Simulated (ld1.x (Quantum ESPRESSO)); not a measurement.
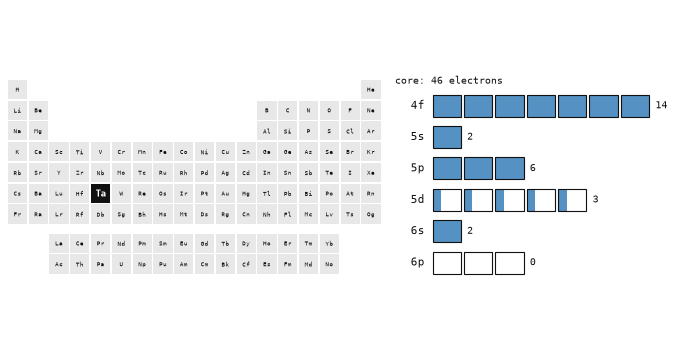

*Left, the place of tantalum in the periodic table; right, the valence shells of the reference configuration: a box for each of the 2l + 1 orbitals, shaded by the share of the shell that is filled, with the electron count at the right. The shells are those of the unaltered input.*

## Pseudopotential generation, with input and output: Ta

Tantalum (Ta, Z = 73), core [Kr] 4d10, reference valence 4f14 5s2 5p6 5d3 6s2 6p0, valence charge 27. (This line and the method describe the unaltered input from which the odd one was made.) Level asked for: RRKJ potential, BLYP, scalar-relativistic, made with ld1.x (Quantum ESPRESSO) 7.5.

**The input**
```
 &input
   title='Ta', zed=73., rel=1, dft='BLYP', iswitch=3,
   config='[Xe] 4f14 5d3 6s2 6p0',
   nld=4, rlderiv=2.40, eminld=-7.0, emaxld=5.0, deld=0.02
 /
 &inputp
   pseudotype=2, tm=.false., lloc=2,
   nlcc=.true., new_core_ps=.true., rcore=0.60,
   file_pseudopw='Ta.UPF', file_wfcaegen='ae.wfc', file_wfcncgen='nc.wfc', file_beta='beta', file_chi='chi'
 /
5
5S  1  0   2.00   0.00  1.75  1.75  0.0
5P  2  1   6.00   0.00  2.20  2.20  0.0
4F  4  3  14.00   0.00  0.65  0.65  0.0
5D  3  2   3.00   0.00  2.10  2.10  0.0
 &test
   configts(1)='4f14 5s2 5p6 5d3 6s2 6p0'
 /
```

Hardware: 1 CPU thread, shared host.

Run as:
```bash
ld1.x < Ta.in > Ta.out
```

**The program's output**
```
     Program LD1 v.7.5

 %%%%%%%%%%%%%%%%%%%%%%%%%%%%%%%%%%%%%%%%%%%%%%%%%%%%%%%%%%%%%%%%%%%%%%%%%%%%%%
     Error in routine read_psconfig (5010):
     reading pseudo wavefunctions configuration
 %%%%%%%%%%%%%%%%%%%%%%%%%%%%%%%%%%%%%%%%%%%%%%%%%%%%%%%%%%%%%%%%%%%%%%%%%%%%%%

     stopping ...
```

**What the run reported**

| quantity | value |
| --- | --- |
| outcome | refused by the program |

**What went wrong**

The input is odd on purpose: count of waves off by +1. The generator stopped with the message “read_psconfig: reading pseudo wavefunctions configuration”.

The calculation behind this lasted 0.01 s of wall time on one thread (processor not recorded).
